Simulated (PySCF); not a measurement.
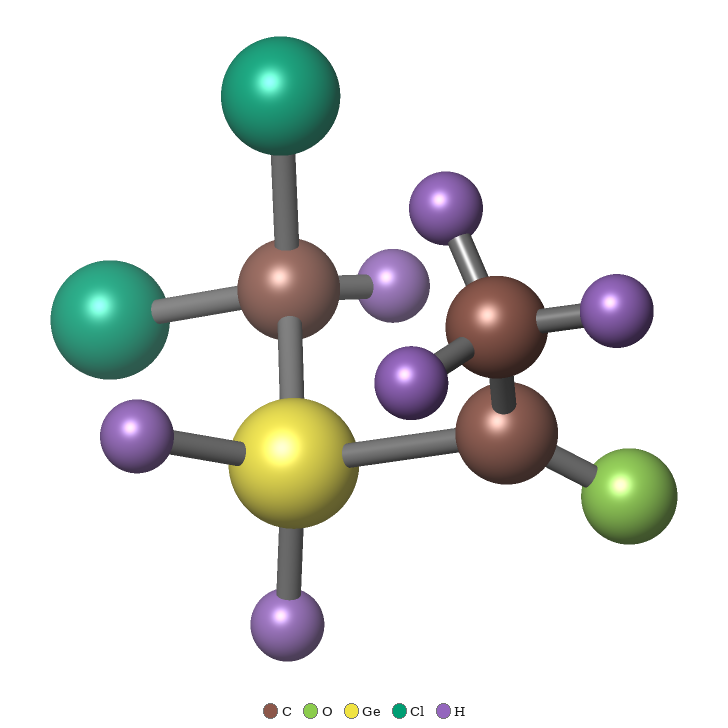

The computed structure is the end point of a GFN2-xTB optimisation. No frequency run is at hand to confirm it as a minimum. Properties computed with ωB97X-D/def2-SVPD, gas phase (PySCF 2.14.0). Excitations: vertical, linear response.

Question: Estimate the dipole moment.

Answer: 1.91 D.

Question: Estimate the HOMO energy (Kohn–Sham orbital).

Answer: −9.00 eV.

Question: What is the brightest of the 8 lowest singlets?

Answer: 7.34 eV.

Question: What is the mean static polarisability?

Answer: 97.2 bohr³.

The geometry is semi-empirical. Around Ge such bond lengths and angles can be off by a tenth of an ångström or more and by several degrees, and values that hang on the shape move with them.

The TDDFT wB97X-D/def2-SVPD run behind this (13 atoms in its input) needed 75 s of wall time on one thread of Arm Neoverse V1, with a peak memory of 0.95 GiB. The host was shared with other jobs.
